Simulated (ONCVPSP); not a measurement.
# An ONCV potential for Cu, from input to tests

Aim: build the potential from the settings below, then test how well it stands in for the atom: other configurations, scattering, ghost states and the plane-wave cutoff that it needs.

Method: ONCVPSP 4.0.1.1 (patched build), PBE, scalar-relativistic.

## 1. The design

The settings as typed:

| Property | Result |
| --- | --- |
| element | copper (Cu, Z = 29) |
| type | optimised norm-conserving Vanderbilt (ONCV) |
| frozen core | [Ne] 3s2 |
| valence charge | 17 |
| reference configuration | 3p6 3d10 4s1 |
| partial waves | 4s: rc 1.90 bohr, ncon 4, nbas 8, qcut 4.1 1/bohr, 2 projectors, debl 1.8 Ha; 3p: rc 0.90 bohr, ncon 4, nbas 9, qcut 19.4 1/bohr, 2 projectors, debl 2.1 Ha; 3d: rc 1.30 bohr, ncon 5, nbas 10, qcut 9.9 1/bohr, 2 projectors, debl 3.3 Ha |
| local potential | polynomial inside 0.75 bohr (lpopt 5, dvloc0 3 Ha) |
| core correction | Teter function, fcfact 4.75, rcfact 1.55 |

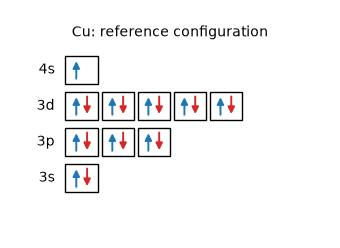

The outer shells as boxes. The arrows follow Hund's rule for the drawing; the calculation itself is spin-unpolarised.

An earlier all-electron run gives the scale for the radii.

All-electron outer shells of the reference configuration (PBE, scalar-relativistic, ld1.x):

| shell | level (eV) | outermost node (bohr) | outermost maximum (bohr) |
| --- | --- | --- | --- |
| 3s | -114.70 | 0.29 | 0.61 |
| 3p | -72.14 | 0.26 | 0.62 |
| 3d | -5.04 | – | 0.60 |
| 4s | -4.61 | 0.89 | 2.27 |
| 4p | -0.70 | 0.97 | 3.65 |

## 2. Generation

File Cu.dat:

```
# ATOM AND REFERENCE CONFIGURATION
# atsym  z   nc   nv     iexc    psfile
  Cu 29.00    4    3        4      upf
#
#   n    l    f
    1    0    2.00
    2    0    2.00
    2    1    6.00
    3    0    2.00
    3    1    6.00
    3    2   10.00
    4    0    1.00
#
# PSEUDOPOTENTIAL AND OPTIMIZATION
# lmax
    2
#
#   l,   rc,      ep,       ncon, nbas, qcut
    0    1.90    0.00    4    8    4.10
    1    0.90    0.00    4    9   19.40
    2    1.30    0.00    5   10    9.90
#
# LOCAL POTENTIAL
# lloc, lpopt,  rc(5),   dvloc0
    4    5    0.75    3.00
#
# VANDERBILT-KLEINMAN-BYLANDER PROJECTORs
# l, nproj, debl
    0    2    1.80
    1    2    2.10
    2    2    3.30
#
# MODEL CORE CHARGE
# icmod, fcfact, rcfact
    3    4.75    1.55
#
# LOG DERIVATIVE ANALYSIS
# epsh1, epsh2, depsh
   -4.00    5.00    0.02
#
# OUTPUT GRID
# rlmax, drl
    6.00    0.01
#
# TEST CONFIGURATIONS
# ncnf
    4
# nvcnf
#   n    l    f
    3
    3    1    6.00
    3    2   10.00
    4    0    0.00
#
    3
    3    1    6.00
    3    2    9.00
    4    0    0.00
#
    3
    3    1    6.00
    3    2    8.00
    4    0    0.00
#
    3
    3    1    6.00
    3    2    7.00
    4    0    0.00
#
```

Run with:

```console
$ oncvpsp.x < Cu.dat > Cu.out
```

The output, Cu.out (without the consistency checks and plot data):

```text
ONCVPSP  (Optimized Norm-Conservinng Vanderbilt PSeudopotential)
scalar-relativistic version 4.0.1.1, modified

#   n    l    f        energy (Ha)
    1    0    2.00    -3.2527452E+02
    2    0    2.00    -3.9045224E+01
    2    1    6.00    -3.3698282E+01
    3    0    2.00    -4.2152924E+00
    3    1    6.00    -2.6512387E+00
    3    2   10.00    -1.8516466E-01
    4    0    1.00    -1.6941097E-01

Reference configufation results
  iterations    31
  all-electron total energy (Ha)   -1.65484922D+03

Begin loop to  construct optimized pseudo wave functions
and semi-local pseudopoentials for all angular momenta

   Wellstate for l =  0  n =  5
     eigenvalue =   1.6306
     asymptotic potential =   2.1306
     half-point radius =  2.9959

Calculating optimized projector #   1

 for l=   0

    Fraction of norm inside rc  0.194490
    Optimizing pswf for qcut=   4.10 a_B^-1,  ecut=   8.39 Ha
    Residual kinetic energy error=  2.44D-05 Ha

    Energy error per electron        Cutoff
         Ha          eV             Ha
         0.01000     0.27211        3.43
         0.00100     0.02721        5.68
         0.00010     0.00272        7.37
         0.00001     0.00027       10.84

Calculating optimized projector #   2

 for l=   0

    Fraction of norm inside rc  0.249875
    Optimizing pswf for qcut=   4.10 a_B^-1,  ecut=   8.39 Ha
    Residual kinetic energy error=  1.70D-03 Ha

    Energy error per electron        Cutoff
         Ha          eV             Ha
         0.01000     0.27211        6.21
         0.00100     0.02721       17.85
         0.00010     0.00272       61.35
         0.00001     0.00027       70.91

WARNING wellstate: negative energy specified for n= 4 l=  1
WARNING scattering state with energy  0.25000000
WARNING will be used for the first projector

   Wellstate for l =  1  n =  4
     eigenvalue =   0.2500
     asymptotic potential =   0.7500
     half-point radius =  3.5631

Calculating optimized projector #   1

 for l=   1

    Fraction of norm inside rc  0.732111
    Optimizing pswf for qcut=  19.40 a_B^-1,  ecut= 188.11 Ha
    Residual kinetic energy error=  5.32D-09 Ha

    Energy error per electron        Cutoff
         Ha          eV             Ha
         0.01000     0.27211       36.10
         0.00100     0.02721       88.17
         0.00010     0.00272      112.54
         0.00001     0.00027      131.71

Calculating optimized projector #   2

 for l=   1

    Fraction of norm inside rc  0.032931
    Optimizing pswf for qcut=  19.40 a_B^-1,  ecut= 188.11 Ha
    Residual kinetic energy error=  1.50D-10 Ha

    Energy error per electron        Cutoff
         Ha          eV             Ha
         0.01000     0.27211       24.74
         0.00100     0.02721       36.56
         0.00010     0.00272       89.03
         0.00001     0.00027      113.93

   Wellstate for l =  2  n =  5
     eigenvalue =   3.1148
     asymptotic potential =   3.6148
     half-point radius =  2.8302

Calculating optimized projector #   1

 for l=   2

    Fraction of norm inside rc  0.749616
    Optimizing pswf for qcut=   9.89 a_B^-1,  ecut=  48.88 Ha
    Residual kinetic energy error=  2.32D-03 Ha

    Energy error per electron        Cutoff
         Ha          eV             Ha
         0.01000     0.27211       43.28
         0.00100     0.02721       73.98
         0.00010     0.00272      213.61
         0.00001     0.00027      342.04

Calculating optimized projector #   2

 for l=   2

    Fraction of norm inside rc  0.097079
    Optimizing pswf for qcut=   9.89 a_B^-1,  ecut=  48.88 Ha
    Residual kinetic energy error=  4.59D-03 Ha

    Energy error per electron        Cutoff
         Ha          eV             Ha
         0.01000     0.27211       45.49
         0.00100     0.02721       78.15
         0.00010     0.00272      245.16
         0.00001     0.00027      279.22

Construct Vanderbilt / Kleinmman-Bylander projectors

B matrix Hermiticity error, ll=   0
   1   2    9.2392E-05

  Orthonormal projector coefficients  8.9067E+00  9.3801E-01

B matrix Hermiticity error, ll=   1
   1   2    3.4706E-04

  Orthonormal projector coefficients  9.0816E+00  4.2346E-01

B matrix Hermiticity error, ll=   2
   1   2   -3.5027E-04

  Orthonormal projector coefficients -9.3425E+00 -4.2045E+00

Model core correction analysis
  based on d2Exc/dn_idn_j

d2excae - all-electron derivatives

   -3.848482D-02   -2.725529D-02   -1.864240D-03
   -2.725551D-02   -2.460790D-02   -7.274296D-03
   -1.863896D-03   -7.272240D-03   -3.482237D-02

d2excps - pseudofunction derivatives with no core correction

   -4.473892D-02   -3.137791D-02   -1.408973D-03
   -3.137821D-02   -2.767626D-02   -7.245881D-03
   -1.408601D-03   -7.243754D-03   -3.501335D-02

rms 2nd derivative error    3.036334E-03

rmatch, rhocmatch    0.3828   51.2860

Teter function model core charge with specified parameters

d2excps - pseudofunction derivatives with core correction

   -3.854174D-02   -2.943698D-02   -1.408306D-03
   -2.943711D-02   -2.706738D-02   -7.248110D-03
   -1.407934D-03   -7.245983D-03   -3.501330D-02

rms 2nd derivative error    1.334375E-03

Pseudoatom total energy -145.997379

Diagnostic tests using Vanderbilt-Kleinman-Bylander pseudopotentials
  1 or more projectors used as specified by nproj input data

   l    rcore       rmatch      e in        delta e   norm test  slope test

   0   1.9021843   1.9599387  -0.1694110  -0.0000003   1.0000171   1.0000111
   0   1.9021843   1.9599387   1.6305890   0.0000025   1.0001662   1.0001662

   1   0.9005441   0.9278866  -2.6512387  -0.0000086   1.0002083   1.0002695
   1   0.9005441   0.9278866   0.2500000   0.0001117   1.0004568   1.0004568

   2   1.3049077   1.3445275  -0.1851647  -0.0000028   1.0001188   1.0001270
   2   1.3049077   1.3445275   3.1148353   0.0000861   1.0002304   1.0002304

 Testing for bound ghosts
   n   l    E NL Schr. Eq   E Basis Diag.   E Cutoff

       0                       -6.205787     71.84  WARNING - GHOST(-)
   1   0       -0.169411       -0.149797     71.84

   2   1       -2.651247       -2.649961    487.24

   3   2       -0.185167       -0.178907    325.52

 Testing for highly-localized positive-energy ghosts
       l    <radius>/rc     E Basis Diag.   E Cutoff

Test configuration 0

   n   l     f        eae           eps        diff
   1   0  2.0000 -325.27451999
   2   0  2.0000  -39.04522397
   2   1  6.0000  -33.69828223
   3   0  2.0000   -4.21529237
   3   1  6.0000   -2.65123870   -2.65124733   -8.63D-06
   3   2 10.0000   -0.18516466   -0.18516750   -2.83D-06
   4   0  1.0000   -0.16941097   -0.16941123   -2.58D-07

    Total energies and differences
      AE_ref= -1.65484922D+03  AE_tst= -1.65484922D+03  dif=  0.00D+00
      PS_ref= -1.45997379D+02  PS_tst= -1.45997379D+02  dif= -1.24D-11
      PSP excitation error=  1.24D-11

Test configuration 1

   n   l     f        eae           eps        diff
   1   0  2.0000 -325.59186900
   2   0  2.0000  -39.35290449
   2   1  6.0000  -34.00678728
   3   0  2.0000   -4.53200588
   3   1  6.0000   -2.96913099   -2.96620428    2.93D-03
   3   2 10.0000   -0.50194273   -0.50132461    6.18D-04

    Total energies and differences
      AE_ref= -1.65484922D+03  AE_tst= -1.65454971D+03  dif=  3.00D-01
      PS_ref= -1.45997379D+02  PS_tst= -1.45697647D+02  dif=  3.00D-01
      PSP excitation error= -2.19D-04

Test configuration 2

   n   l     f        eae           eps        diff
   1   0  2.0000 -326.21755518
   2   0  2.0000  -39.99094519
   2   1  6.0000  -34.64342349
   3   0  2.0000   -5.15541721
   3   1  6.0000   -3.58743895   -3.58459249    2.85D-03
   3   2  9.0000   -1.08881248   -1.08673317    2.08D-03

    Total energies and differences
      AE_ref= -1.65484922D+03  AE_tst= -1.65376575D+03  dif=  1.08D+00
      PS_ref= -1.45997379D+02  PS_tst= -1.44914856D+02  dif=  1.08D+00
      PSP excitation error=  9.45D-04

Test configuration 3

psatom: WARNING lschvkbb convergence error n,l,iter=   3   2   3
ea(ii),et,emin,emax -1.851675E-01 -2.036842E-01 -2.036842E-01 -2.036842E-01
run_config: WARNING for fully non-local PS atom, stg. 1
 WARNING no output for configuration 4

Test configuration 4

psatom: WARNING lschvkbb convergence error n,l,iter=   3   2   3
ea(ii),et,emin,emax -1.851675E-01 -2.036842E-01 -2.036842E-01 -2.036842E-01
run_config: WARNING for fully non-local PS atom, stg. 1
 WARNING no output for configuration 5
```

Run time: 5.5 s. Hardware: 1 thread of Neoverse-N1, shared host.

The projector energies used in the p channel were -2.651, 0.250 Ha; the program set a typed value aside.

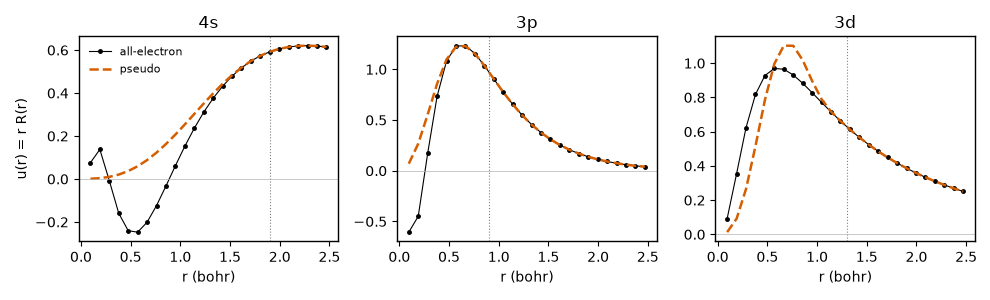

Bound waves of the atom and their pseudo partners (4s, 3p, 3d), with the matching radii dotted. The curves join 26 sampled radii, too few to resolve the innermost nodes.

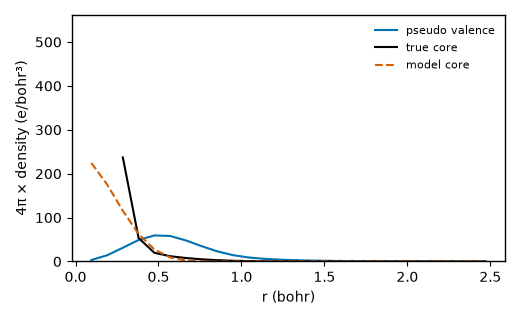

Valence density, true core and model core. The true core is left out near the nucleus, where the program caps it.

## 3. Transferability, from the output's test configurations

2 tests gave no usable energy difference (3p6 3d8 4s0; 3p6 3d7 4s0).

Energies count from the reference configuration 3p6 3d10 4s1; the error is all-electron less pseudo.

| valence configuration | charge | ΔE all-electron (eV) | error AE − PS (meV) |
| --- | --- | --- | --- |
| 3p6 3d10 4s0 | +1 | 8.150 | -6.0 |
| 3p6 3d9 4s0 | +2 | 29.483 | +26 |

## 4. Scattering by logarithmic derivatives

Taken from the files of the generation run. The phase is arctan(r·R′/R) of the radial function R, unwrapped, with energies in Ha. A pole is an energy at which the radial function vanishes at the test radius. The pseudo phase is shifted by a multiple of π to meet the all-electron one at the reference energy. Levels narrower than the energy grid can be missing from the poles. The last column is the largest difference on the grid between −0.5 and +0.5 Ha.

| channel | radius (bohr) | reference (Ha) | poles AE | poles PS | window around the reference with phases within 0.05 rad (Ha) | largest difference near zero (rad) |
| --- | --- | --- | --- | --- | --- | --- |
| s | 1.93 | -0.17 | 2.28 | 2.27 | below 4.0 | 0.000 |
| p | 0.91 | -2.65 | 0.94 | 0.94 | the whole range | 0.000 |
| d | 1.32 | -0.19 | 0.62 | 0.62 | the whole range | 0.000 |

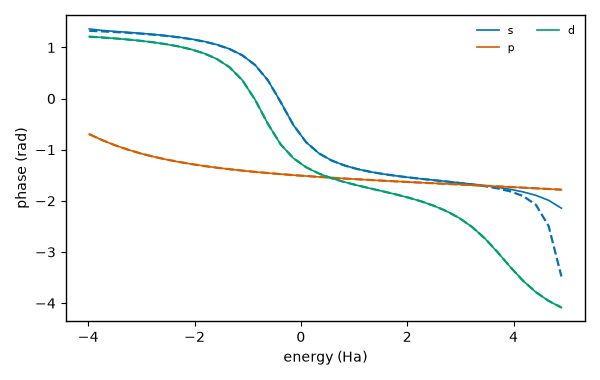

All-electron (solid) and pseudo (dashed) phases against energy.

## 5. Convergence and ghost test

From the same output: the cutoffs (Ha) at which the residual kinetic energy of the hardest occupied pseudo-wave falls to 1 and 0.1 mHa per electron are 88 Ha and 214 Ha.

The program's own ghost test: GHOST(-) flagged for s at -168.9 eV; no localised positive-energy state flagged.

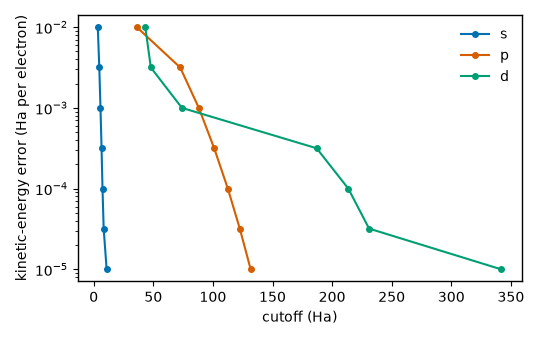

Convergence profile of the first projector's wave in each channel.

## 6. What came out

| quantity | value |
| --- | --- |
| cutoffs for 1 and 0.1 mHa per electron, occupied waves | 88 Ha and 214 Ha |
| bound ghosts | s at -168.87 eV |
| GHOST(+) flags | none at low energy |
| largest test error (AE − PS) | +26 meV, for 3p6 3d9 4s0 (2 tests unsolved) |
| largest phase difference near zero energy, channels read | 0.000 rad |
| rms error of d²Exc/dn², without and with the model core | 3.04 and 1.33 mHa |
| projector energies reset by the program | p: -2.651, 0.250 Ha |

**Reading.** It has a bound ghost (s), a state that the atom doesn't have, and that rules the file out. The worst unpolarised test, 3p6 3d9 4s0, is off by 26 meV on 29.5 eV; by total energies transferability rates as fair where solved. Of the tests 2 gave no usable energy difference, which is a warning in itself. It counts as very hard, with 88 Ha needed at the looser tolerance. At the looser tolerance the 3p wave is the slowest; 3d needs 74 Ha. Near zero energy the phases of the channels with partial waves agree within 0.001 rad. These are tests on the free atom; a crystal test is still owed.
